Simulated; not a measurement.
# How the atoms of SnCl₂ vibrate

A single layer of SnCl₂ with a hexagonal cell, 3.0 Å from its lowest to its highest nuclei; a = 4.297 Å in the plane. The arrows show how the atoms move in two of the vibrations at the zone centre; half a period later all arrows turn round. Modes computed with PBE by linear response (a plane-wave cutoff of 420 eV and 9 × 9 × 1 k-points).

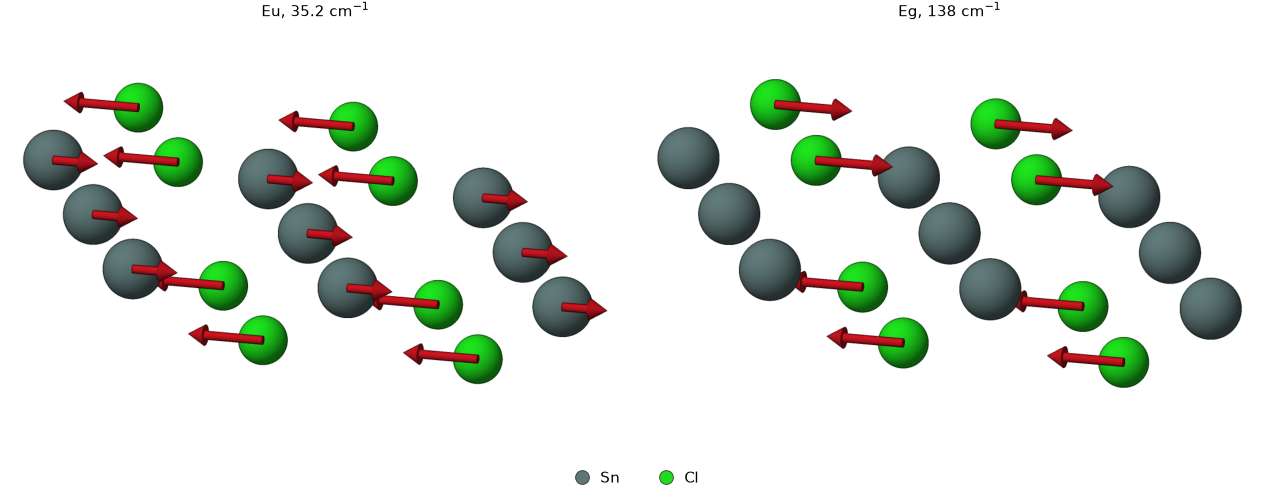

- The Eu mode at 35.2 cm⁻¹ is twofold, so the motion can also point elsewhere; in it Cl has 63 % of the kinetic energy.
- The Eg mode at 138 cm⁻¹ is twofold, so the motion can also point elsewhere; in it the Sn atom stays at rest and the Cl atoms move. It is seen in Raman scattering.

Away from the zone centre this structure has imaginary frequencies with PBE, so it isn't stable at this level.

The run (DFPT phonons and Raman tensors, PBE, SnCl2, 3 atoms, k-mesh 9×9×1, cutoff 420 eV) took 2.2 min on 8 threads of Arm Neoverse V2, shared host.
